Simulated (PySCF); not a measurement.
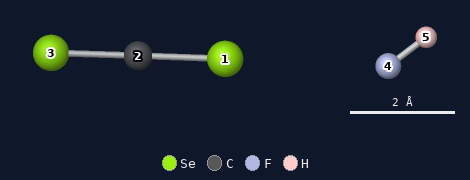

*The structure (ball-and-stick view, seen on its broad side; atoms are numbered from 1 in the order of the input).*

NMR shielding calculation of CHFSe2

CHFSe2, computed with GIAO PBE0/pcSseg-2 NMR shielding, non-relativistic, gas phase (PySCF 2.14.0).

The geometry comes from this level: PBE0-D3(BJ)/def2-SVPD. Figures and captions count atoms from 1; the log counts them from 0 in places.

Input file:
```
{"job": {"kind": "nmr", "xc": "PBE0", "basis": "pcSseg-2"}, "charge": 0, "multiplicity": 1, "parts": [{"atoms": "0-2", "charge": 0, "multiplicity": 1}, {"atoms": "3-4", "charge": 0, "multiplicity": 1}]}
Se     1.147455    -0.743828     0.013298
C     -0.189963     0.292072     0.030528
Se    -1.533061     1.323920     0.047882
F      3.628758    -2.737384     0.041337
H      4.530978    -2.734276     0.225029
```

The first line tells a small driver script what to run in PySCF; the rest is the geometry in Å.

Command:
```bash
OMP_NUM_THREADS=1 python <driver script> task.json out
```

Output:
```
coarse grid: 27616 points
cycle   1  E = -4941.0022036230  dE = -1.733e+00  |g| = 1.339e+00  |ddm| = 2.005e+00
cycle   2  E = -4940.9636225356  dE =  3.858e-02  |g| = 1.143e+00  |ddm| = 6.046e-01
cycle   3  E = -4941.0582711778  dE = -9.465e-02  |g| = 3.052e-01  |ddm| = 4.731e-01
cycle   4  E = -4941.0678377624  dE = -9.567e-03  |g| = 1.915e-01  |ddm| = 2.475e-01
cycle   5  E = -4941.0759396127  dE = -8.102e-03  |g| = 4.525e-02  |ddm| = 1.365e-01
cycle   6  E = -4941.0763977752  dE = -4.582e-04  |g| = 6.120e-03  |ddm| = 3.010e-02
cycle   7  E = -4941.0764014193  dE = -3.644e-06  |g| = 4.272e-03  |ddm| = 7.722e-03
cycle   8  E = -4941.0764067706  dE = -5.351e-06  |g| = 7.792e-04  |ddm| = 4.094e-03
final grid: 54336 points
cycle   9  E = -4941.0764133841  dE =  4.887e-07  |g| = 1.768e-03  |ddm| = 2.283e-03
cycle  10  E = -4941.0764079027  dE =  5.481e-06  |g| = 4.481e-03  |ddm| = 5.457e-03
cycle  11  E = -4941.0764143763  dE = -6.474e-06  |g| = 2.262e-04  |ddm| = 3.957e-03
cycle  12  E = -4941.0764143810  dE = -4.709e-09  |g| = 3.548e-05  |ddm| = 9.914e-05
cycle  13  E = -4941.0764143811  dE = -4.547e-11  |g| = 3.267e-05  |ddm| = 4.225e-05
cycle  14  E = -4941.0764143813  dE = -2.510e-10  |g| = 6.035e-06  |ddm| = 2.247e-05
converged SCF energy = -4941.0764143813

GIAO shielding tensors (ppm)
atom      isotropic    diamagn.    paramagn.     s11        s22        s33       span
  0 Se    1494.518    3003.210   -1508.692    736.388    737.842   3009.323   2272.935
  1 C      -76.684     251.985    -328.669   -263.789   -263.611    297.348    561.137
  2 Se    1529.240    3003.232   -1473.992    788.799    790.441   3008.481   2219.682
  3 F      408.970     463.630     -54.660    372.304    375.680    478.927    106.623
  4 H       29.137      29.731      -0.594     20.762     21.463     45.187     24.425

== part 1 alone, relaxed ==
coarse grid: 19848 points
cycle   1  E = -4840.6449190664  dE = -1.696e+00  |g| = 1.246e+00  |ddm| = 1.895e+00
cycle   2  E = -4840.6436556654  dE =  1.263e-03  |g| = 8.895e-01  |ddm| = 3.485e-01
cycle   3  E = -4840.6716154037  dE = -2.796e-02  |g| = 2.083e-01  |ddm| = 2.911e-01
cycle   4  E = -4840.6712206962  dE =  3.947e-04  |g| = 1.968e-01  |ddm| = 2.079e-01
cycle   5  E = -4840.6807878969  dE = -9.567e-03  |g| = 6.708e-03  |ddm| = 1.057e-01
cycle   6  E = -4840.6807966603  dE = -8.763e-06  |g| = 1.022e-03  |ddm| = 6.037e-03
final grid: 37360 points
cycle   7  E = -4840.6807881977  dE =  8.018e-07  |g| = 2.070e-03  |ddm| = 1.965e-03
cycle   8  E = -4840.6807825706  dE =  5.627e-06  |g| = 5.135e-03  |ddm| = 3.953e-03
cycle   9  E = -4840.6807892429  dE = -6.672e-06  |g| = 1.782e-04  |ddm| = 2.870e-03
cycle  10  E = -4840.6807892483  dE = -5.330e-09  |g| = 3.327e-05  |ddm| = 1.087e-04
cycle  11  E = -4840.6807892484  dE = -1.637e-10  |g| = 7.152e-07  |ddm| = 1.717e-05
converged SCF energy = -4840.6807892484

GIAO shielding tensors (ppm)
atom      isotropic    diamagn.    paramagn.     s11        s22        s33       span
  0 Se    1516.049    3003.070   -1487.021    769.889    769.921   3008.336   2238.447
  1 C      -75.219     252.297    -327.516   -261.363   -261.355    297.060    558.423
  2 Se    1516.049    3003.070   -1487.022    769.889    769.921   3008.336   2238.448

== part 2 alone, relaxed ==
coarse grid: 1712 points
cycle   1  E = -100.3581235236  dE = -3.814e-02  |g| = 4.992e-01  |ddm| = 6.681e-01
cycle   2  E = -100.3253516065  dE =  3.277e-02  |g| = 7.165e-01  |ddm| = 4.654e-01
cycle   3  E = -100.3976954495  dE = -7.234e-02  |g| = 2.269e-02  |ddm| = 2.548e-01
cycle   4  E = -100.3977648215  dE = -6.937e-05  |g| = 4.241e-03  |ddm| = 9.336e-03
cycle   5  E = -100.3977666360  dE = -1.814e-06  |g| = 2.701e-04  |ddm| = 1.312e-03
final grid: 16976 points
cycle   6  E = -100.3941209057  dE = -2.790e-05  |g| = 3.744e-03  |ddm| = 7.969e-03
cycle   7  E = -100.3941195763  dE =  1.329e-06  |g| = 4.810e-03  |ddm| = 2.653e-03
cycle   8  E = -100.3941226689  dE = -3.093e-06  |g| = 1.826e-04  |ddm| = 1.592e-03
cycle   9  E = -100.3941226728  dE = -3.940e-09  |g| = 1.526e-05  |ddm| = 6.190e-05
cycle  10  E = -100.3941226729  dE = -2.878e-11  |g| = 2.939e-06  |ddm| = 6.399e-06
converged SCF energy = -100.3941226729

GIAO shielding tensors (ppm)
atom      isotropic    diamagn.    paramagn.     s11        s22        s33       span
  0 F      410.886     463.822     -52.936    375.521    375.522    481.614    106.092
  1 H       29.189      29.665      -0.476     21.753     21.753     44.061     22.309
```

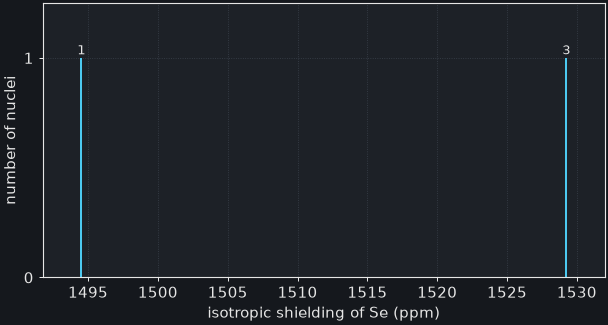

*Isotropic shieldings of the selenium nuclei in this fixed geometry, labelled by atom number; shielding grows to the right, so chemical shift grows to the left.*

The least shielded is Se1 (1494.5 ppm), the most shielded Se3 (1529.2 ppm).

Key numbers:

```csv
quantity,value
outcome,converged
total energy,−4941.076414 hartree
HOMO,−7.07 eV
LUMO,−2.07 eV
dipole moment,2.32 D
"isotropic shielding, Se",1494.5 to 1529.2 ppm
"isotropic shielding, C",−76.7 ppm
"isotropic shielding, F",409.0 ppm
"isotropic shielding, H",29.1 ppm
hardware,"1 CPU thread, shared host"
wall time,52 s
peak memory,0.88 GiB
```

Notes:

Spin–orbit coupling is left out, which matters for the heavy atoms.

Hardware: one thread of Arm Neoverse N1. The machine was shared with other jobs.
